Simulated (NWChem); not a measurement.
# CH3F3Si (methyltrifluorosilane): B3LYP/6-31G(d) (spherical functions)

Aim: the vertical ionisation energy of CH3F3Si (methyltrifluorosilane) at B3LYP/6-31G* (spherical functions), from 2 runs. 

The results are computed with NWChem 7.3.0.

### Step 1. Starting point

CH3F3Si has 8 atoms, charge 0, and is taken as a singlet. As SMILES, `C[Si](F)(F)F`. The coordinates come from a PBE0-D4/def2-TZVP relaxation.

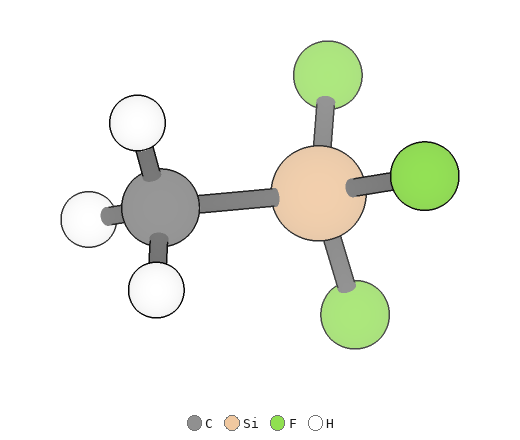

The structure, seen from a chosen angle (carbon grey, silicon light orange, fluorine green, hydrogen white).

### Step 2. A single-point energy at B3LYP/6-31G(d) (spherical functions)

File ch3f3si.xyz:

```xyz
8
CH3F3Si
C     -0.805300    -0.182700     0.524000
Si     0.702800     0.141500    -0.456400
F      1.973400    -0.547200     0.179200
F      0.569400    -0.403000    -1.932400
F      1.014000     1.686000    -0.557800
H     -1.002200    -1.255200     0.579500
H     -0.690300     0.199900     1.540100
H     -1.669800     0.303700     0.067900
```

File ch3f3si.nw:

```
start ch3f3si
title "CH3F3Si"
memory total 2200 mb
charge 0
geometry noautosym nocenter noautoz
   load ch3f3si.xyz
end
basis "ao basis" spherical bse
   * library 6-31G*
end
dft
   xc b3lyp
   grid fine
   convergence energy 1e-08
   maxiter 100
   mulliken
   noprint "final vectors analysis"
end
task dft energy
```

Launch:

```
$ nwchem ch3f3si.nw > ch3f3si.out
```

Standard output:

```text
[...]
          Wavefunction type:  closed shell.
          No. of atoms     :     8
          No. of electrons :    50
[...]
          Charge           :     0
          Spin multiplicity:     1
[...]
          AO basis - number of functions:    80
[...]
              XC Information
              --------------
                         B3LYP Method XC Potential
                     Hartree-Fock (Exact) Exchange  0.200
                        Slater Exchange Functional  0.800 local
                    Becke 1988 Exchange Functional  0.720 non-local
              Lee-Yang-Parr Correlation Functional  0.810
                  VWN I RPA Correlation Functional  0.190 local
[...]
 d= 0,ls=0.0,diis     1   -629.0371852953 -8.93D+02  1.57D-02  9.28D-01     1.8
[...]
 d= 0,ls=0.0,diis     8   -629.1319449537 -3.38D-09  1.21D-06  1.50D-08    10.8
         Total DFT energy =     -629.131944953733
      One electron energy =    -1398.078941046239
           Coulomb energy =      564.254249038440
    Exchange-Corr. energy =      -59.141675586945
 Nuclear repulsion energy =      263.834422641011
[...]
      Total Density - Mulliken Population Analysis
     ---------------------------------------------
    Atom       Charge   Shell Charges
 -----------   ------   -------------------------------------------------------
    1 C    6     6.71   2.00  0.67  2.16  0.67  1.20  0.02
    2 Si  14    12.74   2.00  2.00  5.96  0.77  1.32 -0.01  0.25  0.45
    3 F    9     9.38   2.00  0.93  3.33  1.02  2.09  0.01
    4 F    9     9.38   2.00  0.93  3.33  1.02  2.09  0.01
    5 F    9     9.38   2.00  0.93  3.33  1.02  2.09  0.01
    6 H    1     0.81   0.52  0.29
    7 H    1     0.81   0.52  0.29
    8 H    1     0.81   0.52  0.29
[...]
```

It took 12 s on 1 thread of AMD EPYC 7R13 (Zen 3), shared host; peak memory 0.11 GiB.

### Step 3. The doublet cation at the same level

File ch3f3si.nw:

```
START ch3f3si
TITLE "CH3F3Si B3LYP"
memory 2200 mb
charge 1
GEOMETRY noautosym nocenter noautoz
   C       -0.805300      -0.182700       0.524000
   Si       0.702800       0.141500      -0.456400
   F        1.973400      -0.547200       0.179200
   F        0.569400      -0.403000      -1.932400
   F        1.014000       1.686000      -0.557800
   H       -1.002200      -1.255200       0.579500
   H       -0.690300       0.199900       1.540100
   H       -1.669800       0.303700       0.067900
END
BASIS spherical bse
   * library 6-31G*
END
DFT
   xc b3lyp
   mult 2
   grid fine
   convergence energy 1e-08
   maxiter 100
   mulliken
   noprint "final vectors analysis"
END
TASK dft energy
```

Launch:

```
$ nwchem ch3f3si.nw > ch3f3si.out
```

Standard output:

```text
[...]
          Wavefunction type:  spin polarized.
          No. of atoms     :     8
          No. of electrons :    49
[...]
          Charge           :     1
          Spin multiplicity:     2
[...]
          AO basis - number of functions:    80
[...]
              XC Information
              --------------
                         B3LYP Method XC Potential
                     Hartree-Fock (Exact) Exchange  0.200
                        Slater Exchange Functional  0.800 local
                    Becke 1988 Exchange Functional  0.720 non-local
              Lee-Yang-Parr Correlation Functional  0.810
                  VWN I RPA Correlation Functional  0.190 local
[...]
 d= 0,ls=0.0,diis     1   -628.4327855751 -8.92D+02  1.23D-02  5.96D-01     2.7
[...]
 d= 0,ls=0.0,diis    13   -628.6651306041 -9.67D-11  4.60D-08  2.27D-11    25.0
[...]
         Total DFT energy =     -628.665130604054
      One electron energy =    -1384.617111857990
           Coulomb energy =      550.822235372466
    Exchange-Corr. energy =      -58.704676759540
 Nuclear repulsion energy =      263.834422641011
[...]
      Total Density - Mulliken Population Analysis
     ---------------------------------------------
    Atom       Charge   Shell Charges
 -----------   ------   -------------------------------------------------------
    1 C    6     6.64   2.00  0.72  2.11  0.71  1.08  0.02
    2 Si  14    12.61   2.00  1.99  5.96  0.78  1.33 -0.05  0.15  0.44
    3 F    9     9.25   2.00  0.94  3.30  1.01  1.98  0.02
    4 F    9     9.25   2.00  0.94  3.30  1.01  1.98  0.02
    5 F    9     9.25   2.00  0.94  3.30  1.01  1.98  0.02
    6 H    1     0.66   0.49  0.17
    7 H    1     0.66   0.49  0.17
    8 H    1     0.66   0.49  0.17
[...]
      <S2> =      0.7535 (Exact =     0.7500)
[...]
```

Wall time 26 s (1 thread of AMD EPYC 7R13 (Zen 3), shared host); peak memory 0.11 GiB.

### Step 4. Results

At B3LYP/6-31G* (spherical functions):

| quantity | value |
| --- | --- |
| singlet CH3F3Si: total energy | -629.13194 Eh |
| singlet CH3F3Si: dipole moment | 2.30 D |
| doublet cation: total energy | -628.66513 Eh |
| doublet cation: ⟨S²⟩ | 0.753 |
| vertical ionisation energy (to the doublet cation) | 12.703 eV |

What this shows: Removing an electron at fixed nuclei costs 12.70 eV (293 kcal/mol). Mulliken charges (singlet CH3F3Si) run from -0.71 on C1 to +1.26 on Si2; they depend strongly on the basis.
